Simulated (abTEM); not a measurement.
# Atom columns of KCl along [001]: a STEM simulation

KCl in the cubic space group Pm3̄m; a = 3.819 Å. Multislice simulation (abTEM) with 200 keV electrons focused to a probe of 21 mrad half-angle, through 15 Å of crystal along [001], with the atoms at rest. The potential is that of free atoms plus the change by bonding from a PBE density from GPAW (a 450 eV cutoff and 5 × 5 × 5 k-points). The annular bright-field detector collects from 10 to 21 mrad. Symbols in the lower left quarter mark the atom columns.

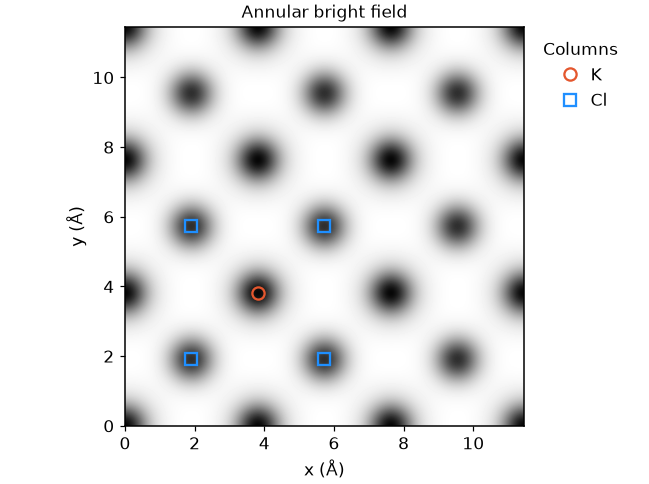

In the annular bright field atoms are dark: the K column lies about 9 % under the open gap and Cl about 8 %.

KCl normally takes another structure (Fm3̄m).

The run (abTEM, STEM image, KCl) took 11 s on 1 thread of Arm Neoverse N1, shared host.
